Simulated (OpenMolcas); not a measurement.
Excited-state calculation of SiNH3O (part 1 of 3)

The run: excited-state calculation of SiNH3O, SMILES N[Si]O. Method and program: CASPT2/ANO-RCC-VDZP, DKH2 (OpenMolcas 26.06).

The geometry comes from this level: GFN2-xTB.

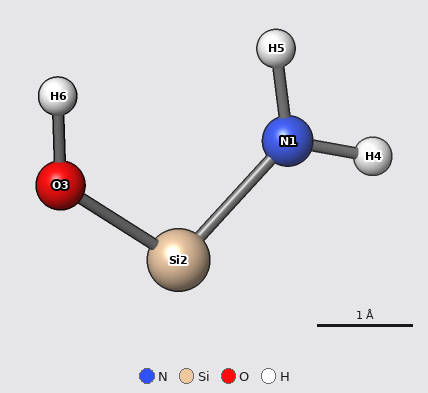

The structure as given in the input (ball-and-stick view, seen at a tilt; atoms are numbered from 1 in the order of the input). Bond lengths as drawn: H–N 1.00 to 1.01 Å, H–O 0.96 Å, N–Si 1.72 Å and O–Si 1.63 Å.

### Key numbers

```csv
quantity,value
outcome,converged
total energy,−421.246706 hartree
CASSCF energy,−420.799210 hartree
basis functions,61
hardware,"1 thread of Intel Xeon (Granite Rapids), 16 GiB of memory available, shared host"
wall time,4.8 s
peak memory,0.082 GiB
```

### Notes

Settings noted for this run: rthr set to [1e-10, 0.0001, 1e-05] (from default).

### Input
```
* H3NOSi CASPT2

&gateway
 coord
 6
 angstrom
 N       -0.773880       0.123770      -0.517520
 Si       0.649820      -0.833640      -0.607370
 O        1.458070      -0.399060       0.734550
 H       -1.498320       0.084140      -1.212820
 H       -0.994200       0.787560       0.215840
 H        1.158510       0.237230       1.387310
 basis
 ANO-RCC-VDZP
 group
 NoSym
 ricd

&seward

&rasscf
 fileorb
 $CurrDir/step2.RasOrb
 spin
 1
 nactel
 6 0 0
 inactive
 13
 ras2
 6
 ciroot
 3 3 1
 thrs
 1e-10 0.0001 1e-05
 orblisting
 Nothing
 orbappear
 Compact

&caspt2
 rmultistate
 all
 sig2
 0.3
```

Launched with:
```bash
export MOLCAS_MEM=1860
pymolcas step8.inp > step8.log
```

### The program's output
```
--- Start Module: gateway ---

                                              &GATEWAY

                       available to each process: 1.9 GB of memory, 1 thread

++    Symmetry information:
      ---------------------

                    Character Table for C1

                             E
                    a        1  x, y, xy, Rz, z, xz, Ry, yz, Rx, I
--

++    Basis set information:
      ----------------------

      Basis set label: N.ANO-RCC...3S2P1D.

      Electronic valence basis set:
      ------------------
      Associated Effective Charge   7.000000 au
      Associated Actual Charge      7.000000 au
      Nuclear Model: Point charge

      Shell  nPrim  nBasis  Cartesian Spherical Contaminant
         s      14       3        X
         p       9       2        X
         d       4       1                 X

      Basis set label: SI.ANO-RCC...4S3P1D.

      Electronic valence basis set:
      ------------------
      Associated Effective Charge  14.000000 au
      Associated Actual Charge     14.000000 au
      Nuclear Model: Point charge

      Shell  nPrim  nBasis  Cartesian Spherical Contaminant
         s      17       4        X
         p      12       3        X
         d       5       1                 X

      Basis set label: O.ANO-RCC...3S2P1D.

      Electronic valence basis set:
      ------------------
      Associated Effective Charge   8.000000 au
      Associated Actual Charge      8.000000 au
      Nuclear Model: Point charge

      Shell  nPrim  nBasis  Cartesian Spherical Contaminant
         s      14       3        X
         p       9       2        X
         d       4       1                 X

      Basis set label: H.ANO-RCC...2S1P.

      Electronic valence basis set:
      ------------------
      Associated Effective Charge   1.000000 au
      Associated Actual Charge      1.000000 au
      Nuclear Model: Point charge

      Shell  nPrim  nBasis  Cartesian Spherical Contaminant
         s       8       2        X
         p       4       1        X
--

++    Molecular structure info:
      -------------------------

                    ************************************************
                    **** Cartesian Coordinates / bohr, angstrom ****
                    ************************************************

     Center  Label                x              y              z                     x              y              z
        1      N1              -1.462421       0.233891      -0.977971             -0.773880       0.123770      -0.517520
        2      SI2              1.227982      -1.575351      -1.147763              0.649820      -0.833640      -0.607370
        3      O3               2.755353      -0.754114       1.388098              1.458070      -0.399060       0.734550
        4      H4              -2.831414       0.159002      -2.291898             -1.498320       0.084140      -1.212820
        5      H5              -1.878766       1.488273       0.407878             -0.994200       0.787560       0.215840
        6      H6               2.189267       0.448300       2.621636              1.158510       0.237230       1.387310

                    ***************************************
                    *    InterNuclear Distances / bohr    *
                    ***************************************

               1 N1            2 SI2           3 O3            4 H4            5 H5            6 H6
    1 N1       0.000000
    2 SI2      3.246607        0.000000
    3 O3       4.935996        3.072114        0.000000
    4 H4       1.898988        4.560233        6.751898        0.000000
    5 H5       1.915044        4.632245        5.240628        3.156468        0.000000
    6 H6       5.132053        4.384929        1.813248        7.030913        4.746699        0.000000

                    *******************************************
                    *    InterNuclear Distances / angstrom    *
                    *******************************************

               1 N1            2 SI2           3 O3            4 H4            5 H5            6 H6
    1 N1       0.000000
    2 SI2      1.718030        0.000000
    3 O3       2.612017        1.625693        0.000000
    4 H4       1.004901        2.413171        3.572950        0.000000
    5 H5       1.013398        2.451278        2.773221        1.670331        0.000000
    6 H6       2.715765        2.320404        0.959529        3.720599        2.511845        0.000000

                    **************************************
                    *    Valence Bond Angles / degree    *
                    **************************************
                          Atom centers                 Phi
                      4 H4       1 N1       5 H5       111.70
--

            Nuclear Potential Energy            103.77112121 au

--- Stop Module: gateway /rc=_RC_ALL_IS_WELL_ ---

--- Start Module: seward ---

                                              &SEWARD

                       available to each process: 1.9 GB of memory, 1 thread

               SEWARD will generate:
                  Multipole Moment integrals up to order  2
                  Kinetic Energy integrals
                  Nuclear Attraction integrals (point charge)
                  One-Electron Hamiltonian integrals
                  Velocity integrals
                  Relativistic Douglas-Kroll-Hess integrals:
                    - Parametrization         : EXP
                    - DKH order of Hamiltonian: 2
                    - DKH order of Properties : 0
                         - multipole moment operators
                         - electric potential operators
                         - contact operators
                  Orbital angular momentum around (  0.9083  -0.8320  -0.3748 )
                  Velocity quadrupole around (  0.9083  -0.8320  -0.3748 )
                  Atomic mean-field integrals
                  RI decomposed two-electron repulsion integrals stored Cholesky style
                   - acCD auxiliary basis
                   - CD Threshold:   1.00E-04

                   Integrals are discarded if absolute value <: 1.00E-14
                   Integral cutoff threshold is set to       <: 1.00E-16

            Nuclear Potential Energy            103.77112121 au

      Basis set specifications :
      Symmetry species         a
      Basis functions           61

--- Stop Module: seward /rc=_RC_ALL_IS_WELL_ ---

--- Start Module: rasscf ---

                                              &RASSCF

                       available to each process: 1.9 GB of memory, 1 thread

      Header of the ONEINT file:
      --------------------------

      OrdInt status: non-squared

      Cartesian coordinates in angstrom:
      -----------------------------------------------------
      No.  Label        X            Y            Z
      -----------------------------------------------------
       1   N1        -0.77388000   0.12377000  -0.51752000
       2   SI2        0.64982000  -0.83364000  -0.60737000
       3   O3         1.45807000  -0.39906000   0.73455000
       4   H4        -1.49832000   0.08414000  -1.21282000
       5   H5        -0.99420000   0.78756000   0.21584000
       6   H6         1.15851000   0.23723000   1.38731000
      -----------------------------------------------------
      Nuclear repulsion energy =  103.77112121

++    Wave function specifications:
      -----------------------------

      Number of closed shell electrons          26
      Number of electrons in active shells       6
      Max number of holes in RAS1 space          0
      Max nr of electrons in RAS3 space          0
      Number of inactive orbitals               13
      Number of active orbitals                  6
      Number of secondary orbitals              42
      Spin quantum number                      0.0
      State symmetry                             1
--

++    Orbital specifications:
      -----------------------

      Symmetry species                           1
                                                 a
      Frozen orbitals                            0
      Inactive orbitals                         13
      Active orbitals                            6
      RAS1 orbitals                              0
      RAS2 orbitals                              6
      RAS3 orbitals                              0
      Secondary orbitals                        42
      Deleted orbitals                           0
      Number of basis functions                 61
--

++    CI expansion specifications:
      ----------------------------

      Number of CSFs                           175
      Number of spin combinations              210
      Number of determinants                   400
      Number of root(s) required                 3
      Root chosen for geometry opt.              3
      CI roots used                              1     2     3
      weights                                0.333 0.333 0.333
      highest root included in the CI            3
      max. size of the explicit Hamiltonian    175
--

++    Optimization specifications:
      ----------------------------

      RASSCF algorithm: LK RI/DF
      Maximum number of macro iterations       200
      Maximum number of SX iterations          100
      Threshold for RASSCF energy            1.000E-10
      Threshold for max MO rotation          1.000E-04
      Threshold for max BLB element          1.000E-05
      Level shift parameter                  5.000E-01
      Make Quasi-Newton update
--

      The MO-coefficients are taken from the file:
      step2.RasOrb
      Title: RASSCF average (pseudo-natural) orbitals

      Total molecular charge    0.00

      ************************************************************************************************************************
      *                                            Wave function control section                                             *
      ************************************************************************************************************************

                                         RASSCF iterations: Energy and convergence statistics
                                         ----------------------------------------------------

          iter iter root      energy       change     param      element    value   shift minimum  type update hh:mm:ss
 Nr of preliminary CI iterations:   1
        1   1    5    0  -420.64990342    0.00E+00  -3.10E-05   12  19 1  7.29E-06   0.30   0.00    SX    NO    0:00:00
        2   1    4    0  -420.64990342   -8.34E-10* -2.62E-05   12  19 1  4.03E-06   0.30   0.00    SX    NO    0:00:00
        3   1    4    0  -420.64990342   -3.81E-10* -2.30E-05   12  19 1  2.43E-06   0.30   0.00    SX    NO    0:00:00
        4   1    4    0  -420.64990342   -2.34E-10*  2.01E-05   12  19 1  1.65E-06   0.30   0.00    SX    NO    0:00:00
        5   1    4    0  -420.64990342   -1.57E-10* -1.12E-04*  12  19 1  1.21E-06   0.30   2.50    QN   YES    0:00:00
        6   1    3    0  -420.64990342   -3.96E-10* -9.69E-06   13  37 1 -1.06E-06   0.30   1.03    QN   YES    0:00:00
        7   1    3    0  -420.64990342   -1.93E-11  -1.65E-05   12  26 1  5.81E-07   0.30   1.88    QN   YES    0:00:00
      Convergence after  7 iterations
        8   1    3    0  -420.64990342   -1.90E-11  -1.65E-05   12  36 1 -3.80E-07   0.30   1.88    QN   YES    0:00:00

      ************************************************************************************************************************
                                                      Wave function printout:
                       occupation of active orbitals, and spin coupling of open shells (u,d: Spin up or down)
      ************************************************************************************************************************

      Note: transformation to natural orbitals
      has been made, which may change the order of the CSFs.

      printout of CI-coefficients larger than  0.05 for root  1
      energy=    -420.799210
      conf/sym  111111     Coeff  Weight
             1  222000  -0.97564 0.95187
             2  22ud00   0.06213 0.00386
             9  u220d0   0.14557 0.02119
            34  202002   0.07761 0.00602
            41  022200   0.10498 0.01102

      printout of CI-coefficients larger than  0.05 for root  2
      energy=    -420.588515
      conf/sym  111111     Coeff  Weight
             8  u22d00  -0.99369 0.98743
           110  u02d02  -0.07934 0.00630

      printout of CI-coefficients larger than  0.05 for root  3
      energy=    -420.561985
      conf/sym  111111     Coeff  Weight
             1  222000  -0.14480 0.02097
             2  22ud00   0.07290 0.00531
             9  u220d0  -0.97332 0.94735
            24  u2dud0  -0.07958 0.00633
            50  u2udd0  -0.05209 0.00271
            64  u202d0   0.05741 0.00330
           111  u020d2  -0.07520 0.00565

      Natural orbitals and occupation numbers for root  1
      sym 1:   1.975867   1.981321   1.995530   0.026700   0.001067   0.019514

      Natural orbitals and occupation numbers for root  2
      sym 1:   1.001746   1.981779   1.996347   0.999509   0.001931   0.018688

      Natural orbitals and occupation numbers for root  3
      sym 1:   1.198265   1.983139   1.977731   0.022835   0.800393   0.017637

      ************************************************************************************************************************
      *                                                    Final results                                                     *
      ************************************************************************************************************************

++    Final optimization conditions:
      ------------------------------
```
